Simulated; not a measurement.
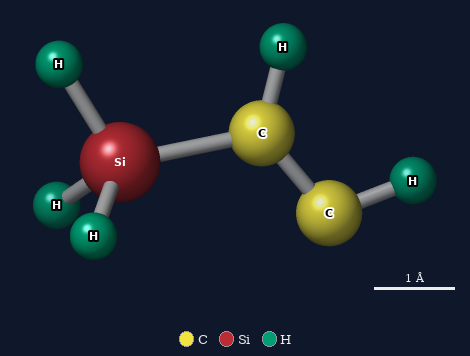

Figure 1. The starting structure (ball-and-stick view, seen at a tilt). Bond lengths as drawn: C–C 1.36 Å, C–H 1.13 to 1.15 Å, C–Si 1.85 Å and H–Si 1.49 to 1.50 Å.

**Geometry relaxation of C2H5Si (charge −1)**

- system: C2H5Si, charge −1
- method: RKS PBE-D4/6-31G*

It belongs to a series of runs on one base structure; here: end point A relaxed.

## The input
```yaml
crystal:
  periodic: [false, false, false]
  atoms:
    - { symbol: C, position_ang: [-0.98189, -0.1751, -1.51229] }
    - { symbol: C, position_ang: [-0.34512, 0.50551, -0.5265] }
    - { symbol: Si, position_ang: [0.53118, -0.4181, 0.81265] }
    - { symbol: H, position_ang: [-1.46848, 0.55688, -2.2482] }
    - { symbol: H, position_ang: [-0.2869, 1.62737, -0.42589] }
    - { symbol: H, position_ang: [1.18939, 0.5076, 1.78977] }
    - { symbol: H, position_ang: [1.65169, -1.31353, 0.41106] }
    - { symbol: H, position_ang: [-0.28987, -1.29062, 1.6994] }
total_charge: -1
basis:
  gaussian: { orbitals: "6-31G*" }
hamiltonian:
  xc: pbe
  dispersion: d4
relax:
  f_tol: 0.015
  max_steps: 40
```

Machine: 1 thread of Arm Neoverse V2, 24 GiB of memory available, shared host.

Run as:
```bash
dft run input.yaml --threads 1 --pin off --max-ram 2048MiB --backend cpu --events-out ev --progress --plain --runs-dir out
```

## What the program printed
```
The last accepted step is kept in [file] (removed where the run ends without a failure and the disk answers)
Engine: dft, aarch64-unknown-linux-gnu
Functional definition: PBE
  parameter kappa = 0.804
  parameter beta = 0.06672455060314922
  exchange = pbe_x(kappa = kappa, mu = beta*pi^2/3)
  correlation = pbe_c(beta = beta)
756 factors; their error is unknown
mean field evaluation 1: about -10019.6993 eV, gradient 3.1e1 eV
mean field evaluation 2: about -9993.3935 eV, gradient 8.5e1 eV
mean field evaluation 4: about -10022.1522 eV, gradient 1.2e1 eV
mean field evaluation 8: about -10022.5193 eV, gradient 1.2e-1 eV
mean field evaluation 16: about -10022.4549 eV, gradient 1.1e-4 eV
mean field -10022.45486605 eV, -368.3184228633 hartree, gradient 2.2e-5 eV, S^2 0.000000; 0 other end points of the search recorded, 0 dependent functions left out
the calculation of the forces begins
reference -10022.45490093 eV, -368.3184241451 hartree; 16, 16 occupied and 43, 43 virtual orbitals, 756 factors
relax step   1: F+E_penalty+E_count = -10022.62424721 eV  Δ(F+E_penalty+E_count) = +0.000e0 eV  max|allowed force component| = 9.912e-1 eV/Å  Δτ_max = 0.0000 Å  (26 SCF iters, accepted)
these checks for a lower state are left out or cut short: starts, cluster_reference, orbital_swaps, neighbouring_geometries, increment
756 factors; their error is unknown
mean field -10022.52076746 eV, -368.3208446958 hartree, gradient 5.1e-6 eV, S^2 0.000000; 0 other end points of the search recorded, 0 dependent functions left out
the calculation of the forces begins
reference -10022.52080231 eV, -368.3208459765 hartree; 16, 16 occupied and 43, 43 virtual orbitals, 756 factors
relax step   2: F+E_penalty+E_count = -10022.69066197 eV  Δ(F+E_penalty+E_count) = -6.641e-2 eV  max|allowed force component| = 4.970e-1 eV/Å  Δτ_max = 0.0423 Å  (30 SCF iters, accepted)
these checks for a lower state are left out or cut short: starts, cluster_reference, orbital_swaps, neighbouring_geometries, increment
756 factors; their error is unknown
mean field evaluation 32: about -10022.5499 eV, gradient 5.8e-6 eV
mean field -10022.54985680 eV, -368.3219137089 hartree, gradient 5.8e-6 eV, S^2 0.000000; 0 other end points of the search recorded, 0 dependent functions left out
the calculation of the forces begins
reference -10022.54989150 eV, -368.3219149844 hartree; 16, 16 occupied and 43, 43 virtual orbitals, 756 factors
relax step   3: F+E_penalty+E_count = -10022.72060061 eV  Δ(F+E_penalty+E_count) = -2.994e-2 eV  max|allowed force component| = 3.762e-1 eV/Å  Δτ_max = 0.0823 Å  (29 SCF iters, accepted)
these checks for a lower state are left out or cut short: starts, cluster_reference, orbital_swaps, neighbouring_geometries, increment
756 factors; their error is unknown
mean field -10022.54588827 eV, -368.3217678683 hartree, gradient 7.9e-6 eV, S^2 0.000000; 0 other end points of the search recorded, 0 dependent functions left out
the calculation of the forces begins
reference -10022.54592321 eV, -368.3217691523 hartree; 16, 16 occupied and 43, 43 virtual orbitals, 756 factors
relax step   4: F+E_penalty+E_count = -10022.71770098 eV  Δ(F+E_penalty+E_count) = +2.900e-3 eV  max|allowed force component| = 6.331e-1 eV/Å  Δτ_max = 0.0849 Å  (29 SCF iters, rejected (line search))
these checks for a lower state are left out or cut short: starts, cluster_reference, orbital_swaps, neighbouring_geometries, increment
756 factors; their error is unknown
mean field -10022.56247625 eV, -368.3223774654 hartree, gradient 5.6e-6 eV, S^2 0.000000; 0 other end points of the search recorded, 0 dependent functions left out
the calculation of the forces begins
reference -10022.56251110 eV, -368.3223787459 hartree; 16, 16 occupied and 43, 43 virtual orbitals, 756 factors
relax step   5: F+E_penalty+E_count = -10022.73369796 eV  Δ(F+E_penalty+E_count) = -1.310e-2 eV  max|allowed force component| = 2.713e-1 eV/Å  Δτ_max = 0.0425 Å  (30 SCF iters, accepted)
these checks for a lower state are left out or cut short: starts, cluster_reference, orbital_swaps, neighbouring_geometries, increment
756 factors; their error is unknown
mean field -10022.56936007 eV, -368.3226304412 hartree, gradient 6.1e-6 eV, S^2 0.000000; 0 other end points of the search recorded, 0 dependent functions left out
the calculation of the forces begins
reference -10022.56939519 eV, -368.3226317319 hartree; 16, 16 occupied and 43, 43 virtual orbitals, 756 factors
relax step   6: F+E_penalty+E_count = -10022.74262255 eV  Δ(F+E_penalty+E_count) = -8.925e-3 eV  max|allowed force component| = 3.904e-1 eV/Å  Δτ_max = 0.0978 Å  (29 SCF iters, accepted)
these checks for a lower state are left out or cut short: starts, cluster_reference, orbital_swaps, neighbouring_geometries, increment
756 factors; their error is unknown
mean field -10022.57407019 eV, -368.3228035347 hartree, gradient 7.2e-6 eV, S^2 0.000000; 0 other end points of the search recorded, 0 dependent functions left out
the calculation of the forces begins
reference -10022.57410557 eV, -368.3228048349 hartree; 16, 16 occupied and 43, 43 virtual orbitals, 756 factors
relax step   7: F+E_penalty+E_count = -10022.74732588 eV  Δ(F+E_penalty+E_count) = -4.703e-3 eV  max|allowed force component| = 2.077e-1 eV/Å  Δτ_max = 0.0981 Å  (30 SCF iters, accepted)
these checks for a lower state are left out or cut short: starts, cluster_reference, orbital_swaps, neighbouring_geometries, increment
756 factors; their error is unknown
mean field evaluation 64: about -10022.5790 eV, gradient 9.7e-5 eV
mean field -10022.57896623 eV, -368.3229834609 hartree, gradient 6.1e-6 eV, S^2 0.000000; 0 other end points of the search recorded, 0 dependent functions left out
the calculation of the forces begins
reference -10022.57900147 eV, -368.3229847561 hartree; 16, 16 occupied and 43, 43 virtual orbitals, 756 factors
relax step   8: F+E_penalty+E_count = -10022.75217943 eV  Δ(F+E_penalty+E_count) = -4.854e-3 eV  max|allowed force component| = 1.061e-1 eV/Å  Δτ_max = 0.0336 Å  (31 SCF iters, accepted)
these checks for a lower state are left out or cut short: starts, cluster_reference, orbital_swaps, neighbouring_geometries, increment
756 factors; their error is unknown
mean field -10022.57954652 eV, -368.3230047862 hartree, gradient 6.3e-6 eV, S^2 0.000000; 0 other end points of the search recorded, 0 dependent functions left out
the calculation of the forces begins
reference -10022.57958174 eV, -368.3230060805 hartree; 16, 16 occupied and 43, 43 virtual orbitals, 756 factors
relax step   9: F+E_penalty+E_count = -10022.75289807 eV  Δ(F+E_penalty+E_count) = -7.186e-4 eV  max|allowed force component| = 5.198e-2 eV/Å  Δτ_max = 0.0148 Å  (31 SCF iters, accepted)
these checks for a lower state are left out or cut short: starts, cluster_reference, orbital_swaps, neighbouring_geometries, increment
756 factors; their error is unknown
mean field -10022.57971264 eV, -368.3230108909 hartree, gradient 2.7e-5 eV, S^2 0.000000; 0 other end points of the search recorded, 0 dependent functions left out
the calculation of the forces begins
reference -10022.57974787 eV, -368.3230121856 hartree; 16, 16 occupied and 43, 43 virtual orbitals, 756 factors
relax step  10: F+E_penalty+E_count = -10022.75306820 eV  Δ(F+E_penalty+E_count) = -1.701e-4 eV  max|allowed force component| = 7.058e-3 eV/Å  Δτ_max = 0.0044 Å  (21 SCF iters, accepted)
756 factors; their error is unknown
mean field evaluation 96: about -10022.5797 eV, gradient 3.0e-4 eV
```

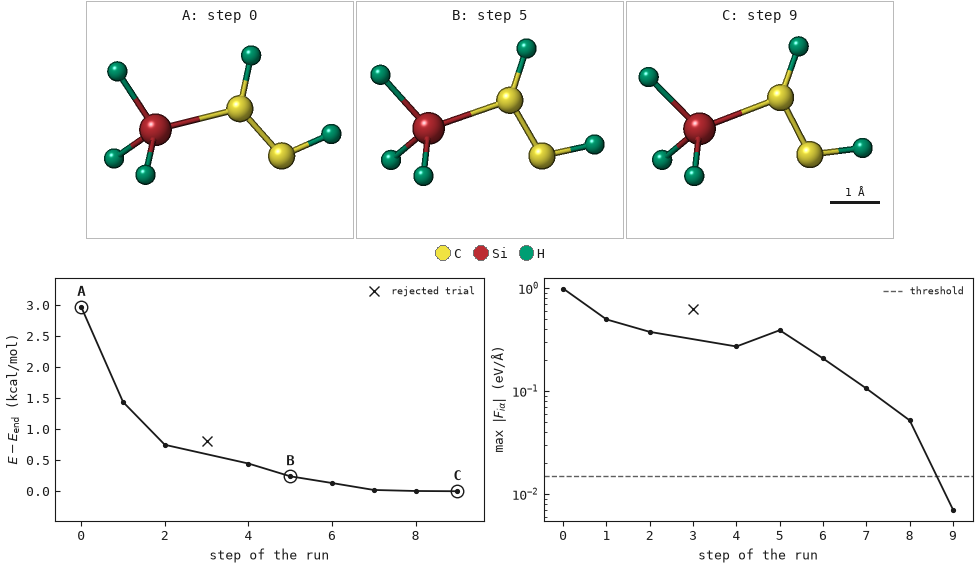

Figure 2. Frames of the relaxation (ball-and-stick view, seen at a tilt) above the curves, on which the letters mark them (the first geometry is step 0 here and step 1 in the log).

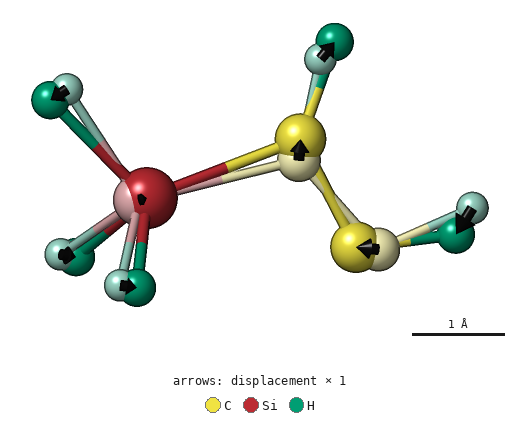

Figure 3. Start (faint) and end (solid) with the displacements as black arrows, at true length (ball-and-stick view, seen at a tilt). The two geometries are laid on each other by the best rigid fit. Over 9 geometry steps the energy falls by 2.97 kcal/mol. Largest force component: 0.99 eV/Å at the start, 0.0071 eV/Å at the end. The line search rejected the trial step at point 3 (counted from 0) and went back. The largest move after the best rigid fit is that of H4, 0.34 Å. Largest moves by element: H 0.34 Å, C 0.25 Å, Si 0.09 Å. Among the contacts that change: Si3–H6 1.498 → 1.567 Å, Si3–H7 1.490 → 1.517 Å, C1–C2 1.357 → 1.369 Å, C2–Si3 1.848 → 1.836 Å. Among the angles that change: C1–C2–Si3 119.9° → 99.0°, Si3–C2–H5 114.1° → 128.6°, C1–C2–H5 126.0° → 132.4°. (Atoms are counted from 1 in the order of the input.)

```
mean field -10022.57971264 eV, -368.3230108909 hartree, gradient 2.6e-5 eV, S^2 0.000000; 1 other end points of the search recorded, 0 dependent functions left out
the calculation of the forces begins
reference -10022.57974787 eV, -368.3230121856 hartree; 16, 16 occupied and 43, 43 virtual orbitals, 756 factors
Total energy: -10022.75310343 eV, -368.3293828850 hartree
Atom 0 at    -0.855075    -0.221914    -1.299369 Å, force    -0.002177     0.006746     0.003910 eV/Å
Atom 1 at    -0.311427     0.730108    -0.480164 Å, force    -0.001950    -0.001130    -0.007058 eV/Å
Atom 2 at     0.489723    -0.373778     0.748635 Å, force     0.000249     0.001716    -0.005619 eV/Å
Atom 3 at    -1.427339     0.225703    -2.172344 Å, force     0.003526    -0.002182     0.000858 eV/Å
Atom 4 at    -0.324404     1.851968    -0.510079 Å, force     0.000620    -0.006305     0.004044 eV/Å
Atom 5 at     1.258830     0.343279     1.911068 Å, force    -0.002151    -0.001770     0.001811 eV/Å
Atom 6 at     1.592077    -1.283241     0.239664 Å, force     0.004074     0.000302    -0.002758 eV/Å
Atom 7 at    -0.422385    -1.272115     1.562590 Å, force    -0.002189     0.002622     0.004811 eV/Å
Dipole moment:     0.159127     0.292571     0.240245 e Å
```

## Trajectory as extended XYZ (Å, eV, eV/Å), 10 frames, from step=1 to step=10
```
8
Properties=species:S:1:pos:R:3:forces:R:3 step=1 energy=-10022.62425
C    -0.9819   -0.1751   -1.5123   -0.3605  -0.9030  -0.5492
C    -0.3451    0.5055   -0.5265    0.1802   0.9912   0.2796
Si    0.5312   -0.4181    0.8126   -0.4329   0.1131  -0.6589
H    -1.4685    0.5569   -2.2482    0.1490  -0.0343   0.2211
H    -0.2869    1.6274   -0.4259    0.0973   0.1239   0.1553
H     1.1894    0.5076    1.7898    0.2773   0.3649   0.4174
H     1.6517   -1.3135    0.4111    0.3871  -0.3352  -0.1591
H    -0.2899   -1.2906    1.6994   -0.2975  -0.3205   0.2938
8
Properties=species:S:1:pos:R:3:forces:R:3 step=2 energy=-10022.69066
C    -0.9722   -0.1986   -1.4917   -0.0176  -0.3155  -0.0587
C    -0.3432    0.5405   -0.5251    0.0401   0.4970   0.0889
Si    0.5251   -0.4084    0.8019   -0.2121  -0.0308  -0.3084
H    -1.4578    0.5181   -2.2352    0.0168  -0.0401   0.0458
H    -0.2880    1.6659   -0.4266    0.0236  -0.0361   0.0142
H     1.2025    0.5129    1.8110    0.1229   0.0866   0.1818
H     1.6498   -1.3270    0.3807    0.1093  -0.0803  -0.0453
H    -0.3161   -1.3033    1.6850   -0.0830  -0.0808   0.0816
8
Properties=species:S:1:pos:R:3:forces:R:3 step=3 energy=-10022.72060
C    -0.9363   -0.2244   -1.4538    0.1043   0.2926   0.3762
C    -0.3428    0.6016   -0.5184    0.0111  -0.0274  -0.1451
Si    0.5113   -0.3882    0.7872    0.0490  -0.1478   0.0009
H    -1.4626    0.4378   -2.2181    0.0331  -0.0871  -0.0724
H    -0.2895    1.7289   -0.4544   -0.1015  -0.1278  -0.0409
H     1.2336    0.4648    1.8654   -0.0471  -0.0443  -0.0498
H     1.6367   -1.3167    0.3374   -0.0832   0.0636   0.0081
H    -0.3505   -1.3036    1.6546    0.0344   0.0782  -0.0770
8
Properties=species:S:1:pos:R:3:forces:R:3 step=4 energy=-10022.71770 accepted=F
C    -0.9401   -0.2391   -1.3758    0.5302   0.6331   0.1274
C    -0.3177    0.6497   -0.5117   -0.3784  -0.3070  -0.0718
Si    0.5209   -0.3767    0.7729   -0.1389  -0.1409   0.0970
H    -1.4247    0.3618   -2.2217   -0.1411  -0.1553   0.1645
H    -0.3240    1.7768   -0.4567    0.1085  -0.1505  -0.1839
H     1.2506    0.4336    1.8956   -0.0241  -0.1139  -0.1323
H     1.6212   -1.3228    0.2897   -0.0877   0.1457   0.0732
H    -0.3862   -1.2833    1.6077    0.1314   0.0889  -0.0742
8
Properties=species:S:1:pos:R:3:forces:R:3 step=5 energy=-10022.73370
C    -0.9213   -0.2250   -1.4200    0.0927   0.2031   0.2713
C    -0.3373    0.6292   -0.5090   -0.0169  -0.0160  -0.1408
Si    0.5099   -0.3839    0.7830    0.0093  -0.0613  -0.0196
H    -1.4520    0.3991   -2.2122    0.0179  -0.0849  -0.0399
H    -0.3084    1.7569   -0.4800   -0.0224  -0.1178   0.0374
H     1.2455    0.4315    1.8833   -0.0332  -0.0162  -0.0398
H     1.6253   -1.3111    0.3187   -0.0527   0.0442  -0.0124
H    -0.3616   -1.2966    1.6363    0.0052   0.0489  -0.0563
8
Properties=species:S:1:pos:R:3:forces:R:3 step=6 energy=-10022.74262
C    -0.8823   -0.2355   -1.3432    0.0070   0.2330   0.0142
C    -0.3149    0.6719   -0.4798   -0.2607   0.2436  -0.3904
Si    0.4978   -0.3729    0.7670    0.1436  -0.2659   0.1626
H    -1.4301    0.3067   -2.1886    0.0642  -0.1207   0.1029
H    -0.3121    1.7968   -0.4850    0.0004  -0.0503   0.0021
H     1.2539    0.3993    1.8911   -0.0123  -0.0356   0.0144
H     1.5964   -1.2875    0.2567    0.0165  -0.0099   0.0540
H    -0.4085   -1.2786    1.5816    0.0414   0.0057   0.0402
8
Properties=species:S:1:pos:R:3:forces:R:3 step=7 energy=-10022.74733
C    -0.8604   -0.2137   -1.3034    0.0674   0.0849   0.0737
C    -0.3087    0.7353   -0.4787   -0.0701  -0.2077  -0.0746
Si    0.4878   -0.3833    0.7456   -0.0636   0.1776  -0.0965
H    -1.4391    0.2090   -2.1900    0.0793   0.0643   0.1312
H    -0.3055    1.8593   -0.4813   -0.0386  -0.0302  -0.0734
H     1.2491    0.3584    1.8945    0.0248  -0.0287   0.0532
H     1.5953   -1.2872    0.2481    0.0327  -0.0362  -0.0346
H    -0.4184   -1.2777    1.5652   -0.0319  -0.0241   0.0212
8
Properties=species:S:1:pos:R:3:forces:R:3 step=8 energy=-10022.75218
C    -0.8621   -0.2245   -1.3070   -0.0092   0.1061  -0.0489
C    -0.3134    0.7239   -0.4844   -0.0233   0.0008  -0.0240
Si    0.4936   -0.3711    0.7496   -0.0172  -0.0337   0.0335
H    -1.4314    0.2363   -2.1812    0.0472  -0.0469   0.0920
H    -0.3233    1.8473   -0.5072   -0.0009  -0.0433  -0.0141
H     1.2562    0.3409    1.9165    0.0155   0.0332  -0.0175
H     1.5932   -1.2844    0.2444    0.0177   0.0001  -0.0152
H    -0.4128   -1.2683    1.5694   -0.0299  -0.0164  -0.0058
8
Properties=species:S:1:pos:R:3:forces:R:3 step=9 energy=-10022.75290
C    -0.8553   -0.2216   -1.2996    0.0261  -0.0078   0.0404
C    -0.3104    0.7292   -0.4795   -0.0217   0.0123  -0.0323
Si    0.4899   -0.3767    0.7481    0.0008   0.0520   0.0005
H    -1.4269    0.2263   -2.1712   -0.0117   0.0078  -0.0193
H    -0.3259    1.8517   -0.5119    0.0125  -0.0248   0.0187
H     1.2585    0.3416    1.9121   -0.0061  -0.0112  -0.0104
H     1.5951   -1.2813    0.2374   -0.0032  -0.0133   0.0028
H    -0.4251   -1.2692    1.5645    0.0033  -0.0150  -0.0005
8
Properties=species:S:1:pos:R:3:forces:R:3 step=10 energy=-10022.75307
C    -0.8551   -0.2219   -1.2994   -0.0022   0.0067   0.0039
C    -0.3114    0.7301   -0.4802   -0.0019  -0.0011  -0.0071
Si    0.4897   -0.3738    0.7486    0.0002   0.0017  -0.0056
H    -1.4273    0.2257   -2.1723    0.0035  -0.0022   0.0009
H    -0.3244    1.8520   -0.5101    0.0006  -0.0063   0.0040
H     1.2588    0.3433    1.9111   -0.0022  -0.0018   0.0018
H     1.5921   -1.2832    0.2397    0.0041   0.0003  -0.0028
H    -0.4224   -1.2721    1.5626   -0.0022   0.0026   0.0048
```

## Summary

```json
{"quantity": "outcome", "value": "converged"}
{"quantity": "total energy", "value": "−10022.7531 eV"}
{"quantity": "mean-field energy", "value": "−10022.5797 eV"}
{"quantity": "largest force (length of the vector) at the end", "value": "0.008 eV/Å"}
{"quantity": "wall time", "value": "14 s"}
{"quantity": "peak memory", "value": "0.11 GiB"}
```
